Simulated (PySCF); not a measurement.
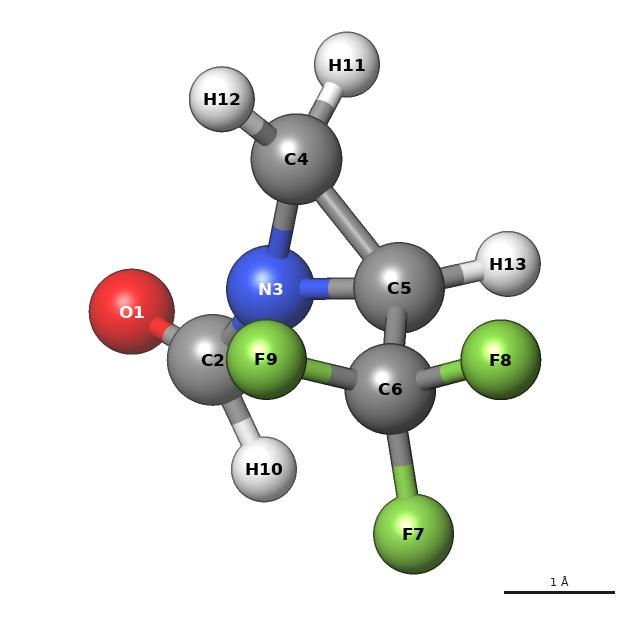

Geometry: a frame of a GFN2-xTB molecular-dynamics simulation, not a minimum.

Which atoms are bonded, and how long are the bonds?

| bond | length (Å) | order |
| --- | --- | --- |
| O1–C2 | 1.205 | double |
| C2–N3 | 1.311 | single |
| C2–H10 | 1.106 | single |
| N3–C4 | 1.402 | single |
| N3–C5 | 1.434 | single |
| C4–C5 | 1.503 | single |
| C4–H11 | 1.102 | single |
| C4–H12 | 1.081 | single |
| C5–C6 | 1.504 | single |
| C5–H13 | 1.092 | single |
| C6–F7 | 1.356 | single |
| C6–F8 | 1.358 | single |
| C6–F9 | 1.313 | single |

The PBE0/pcSseg-1 NMR shielding run behind this (13 atoms in its input) took 66 s on one thread (processor not recorded).
